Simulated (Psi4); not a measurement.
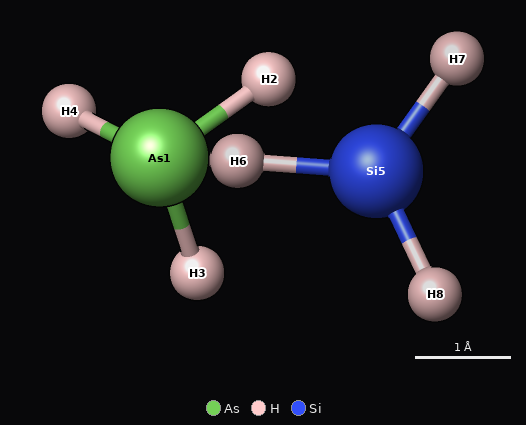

Fig. 1: The structure as given in the input (ball-and-stick view, seen at a tilt; atoms are numbered from 1 in the order of the input). Bond lengths as drawn: As–H 1.52 Å and H–Si 1.47 Å.

## Interaction calculation of SiAsH₆ (charge +1)

The run: interaction calculation of SiAsH₆, charge +1. Method and program: SAPT0/heavy-aug-cc-pVDZ, RHF (Psi4 1.11).

Input file (run.py)
```python
import psi4

psi4.set_memory('1600 MB')
psi4.set_num_threads(1)
psi4.core.set_output_file('psi4.out', False)

molecule = psi4.geometry("""
0 1
As    -0.215800     0.487620    -0.346000
H      0.349900     0.630320     1.059400
H     -1.068000    -0.705480     0.061100
H      0.933900    -0.412470    -0.774500
--
1 1
Si    -0.040370    -1.361820     2.605260
H      0.570540    -1.727350     1.316870
H      0.793180    -0.805680     3.683540
H     -1.484790    -1.552380     2.815430
units angstrom
symmetry c1
no_reorient
no_com
""")

options = {'basis': 'heavy-aug-cc-pDZ', 'scf_type': 'df', 'freeze_core': 'true', 'df_basis_scf': 'def2-universal-jkfit'}
psi4.set_options(options)

result, w = psi4.energy("sapt0", return_wfn=True)
print(f'sapt0 energy: {result:.10f} Eh')
```

Run as:
```bash
python run.py
```

Standard output
```
QcdbException BasisSetNotFound: BasisSet::construct: Unable to find a basis set for atom 1 for key BASIS among:
  Shell Entries: ['AS']
  Basis Sets: [('HEAVY-AUG-CC-PDZ', 'HEAVY-AUG-CC-PDZ', None)]
  File Path: ., ., ./share/psi4/basis
  Input Blocks:

psi4.driver.qcdb.exceptions.BasisSetNotFound: BasisSet::construct: Unable to find a basis set for atom 1 for key BASIS among:
  Shell Entries: ['AS']
  Basis Sets: [('HEAVY-AUG-CC-PDZ', 'HEAVY-AUG-CC-PDZ', None)]
  File Path: ., ., ./share/psi4/basis
  Input Blocks:
```

Outcome

- outcome: refused by the program
- hardware: 1 thread of Intel Xeon (Granite Rapids), 32 GiB of memory available, shared host

What went wrong

Some settings of this run were drawn to be unusual or wrong (basis set to heavy-aug-cc-pDZ (from heavy-aug-cc-pVDZ)). The program refused the input: “QcdbException BasisSetNotFound: BasisSet::construct: Unable to find a basis set for atom 1 for key BASIS among:”

Timing: the Psi4 run behind this (8 atoms in its input) lasted 0.8 s of wall time on one thread of Intel Xeon 6975P-C (Granite Rapids). The machine was shared, so the time is rough.
